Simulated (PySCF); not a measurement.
Run report: C₅H₄F₂N₂, NMR shielding calculation

- system: C₅H₄F₂N₂, SMILES FC(F)c1ncccn1
- method: GIAO PBE0/def2-SVP NMR shielding, non-relativistic, IEF-PCM benzene (PySCF 2.14.0)

The geometry comes from this level: GFN2-xTB. It belongs to a series of runs on one base structure; here: solvent benzene; PBE0/def2-SVP; conv 1e-06. Figures and captions count atoms from 1; the log counts them from 0 in places.

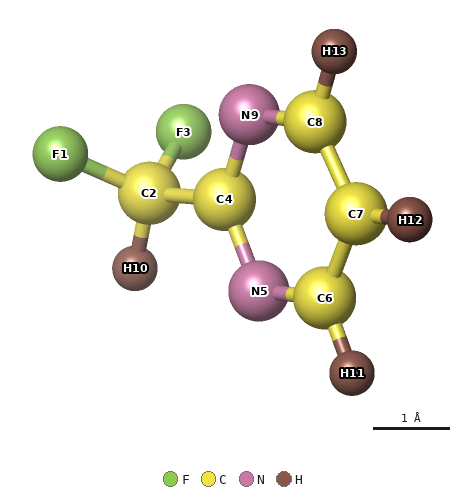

*The input geometry (ball-and-stick view, seen at a tilt; atoms are numbered from 1 in the order of the input).*

Bond lengths as drawn: C–C 1.39 to 1.51 Å, C–F 1.35 Å, C–H 1.08 to 1.10 Å and C–N 1.32 Å.

### Results in brief

```csv
quantity,value
outcome,converged
total energy,−501.209501 hartree
HOMO,−7.64 eV
LUMO,−1.42 eV
dipole moment,4.67 D
"isotropic shielding, F",324.8 to 324.9 ppm
"isotropic shielding, C",32.9 to 78.5 ppm
"isotropic shielding, N",−35.5 to −34.7 ppm
"isotropic shielding, H",22.8 to 24.8 ppm
hardware,"1 CPU thread, shared host"
wall time,42 s
peak memory,1.1 GiB
```

### Remarks

Settings chosen away from the usual ones: solvent benzene; PBE0/def2-SVP; conv 1e-06.

### Input
```
{"job": {"kind": "nmr", "xc": "PBE0", "basis": "def2-SVP", "solvent": "benzene", "pop": false, "scf": {"conv": 1e-06}}, "charge": 0, "multiplicity": 1}
F      2.813981     0.583729    -0.696365
C      2.167908    -0.087697     0.284359
F      2.528502     0.493345     1.451579
C      0.668152    -0.026035     0.087272
N      0.056168    -1.191863    -0.047673
C     -1.255630    -1.158191    -0.220801
C     -1.961440     0.036121    -0.261154
C     -1.212937     1.195397    -0.109363
N      0.097372     1.163851     0.064316
H      2.523987    -1.128957     0.287053
H     -1.739891    -2.119580    -0.328508
H     -3.028940     0.060898    -0.402789
H     -1.661619     2.179469    -0.125654
```

The first line tells a small driver script what to run in PySCF; the rest is the geometry in Å.

Run as:
```bash
OMP_NUM_THREADS=1 python <driver script> task.json out
```

### The program's output
```
final grid: 122720 points
cycle   1  E = -501.1086679872  dE =  1.644e+00  |g| = 7.411e-01  |ddm| = 4.173e+00
cycle   2  E = -501.0094558349  dE =  9.921e-02  |g| = 1.070e+00  |ddm| = 1.453e+00
cycle   3  E = -501.2088088917  dE = -1.994e-01  |g| = 5.392e-02  |ddm| = 8.527e-01
cycle   4  E = -501.2091381788  dE = -3.293e-04  |g| = 3.785e-02  |ddm| = 8.922e-02
cycle   5  E = -501.2094804440  dE = -3.423e-04  |g| = 9.202e-03  |ddm| = 4.201e-02
cycle   6  E = -501.2094978240  dE = -1.738e-05  |g| = 3.681e-03  |ddm| = 1.078e-02
cycle   7  E = -501.2095010020  dE = -3.178e-06  |g| = 4.930e-04  |ddm| = 3.658e-03
cycle   8  E = -501.2095010433  dE = -4.130e-08  |g| = 2.682e-04  |ddm| = 6.824e-04
converged SCF energy = -501.2095010433

GIAO shielding tensors (ppm)
atom      isotropic    diamagn.    paramagn.     s11        s22        s33       span
  0 F      324.758     467.992    -143.233    240.290    337.368    396.618    156.327
  1 C       78.505     240.080    -161.575     67.945     83.215     84.356     16.411
  2 F      324.918     467.997    -143.078    240.549    337.557    396.649    156.100
  3 C       32.917     267.636    -234.719    -51.819     14.876    135.694    187.513
  4 N      -35.464     330.290    -365.755   -284.757   -122.683    301.049    585.806
  5 C       40.789     253.742    -212.953    -64.324     20.379    166.311    230.635
  6 C       74.511     257.076    -182.566    -32.878     64.527    191.882    224.760
  7 C       39.860     253.455    -213.596    -65.793     18.203    167.168    232.960
  8 N      -34.658     329.148    -363.806   -303.313   -118.363    317.701    621.014
  9 H       24.850      27.826      -2.976     22.749     23.255     28.546      5.797
 10 H       22.931      30.434      -7.502     19.092     22.942     26.760      7.668
 11 H       24.392      30.669      -6.276     22.568     23.135     27.473      4.905
 12 H       22.774      30.412      -7.637     18.913     22.723     26.688      7.775
```

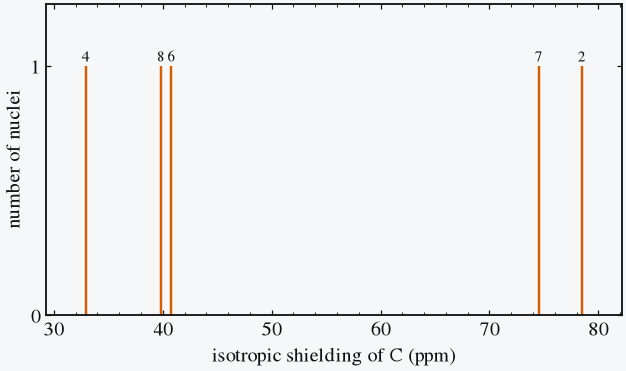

*Isotropic shieldings of the carbon nuclei in this fixed geometry, labelled by atom number; shielding grows to the right, so chemical shift grows to the left.*

The least shielded is C4 (32.9 ppm), the most shielded C2 (78.5 ppm).
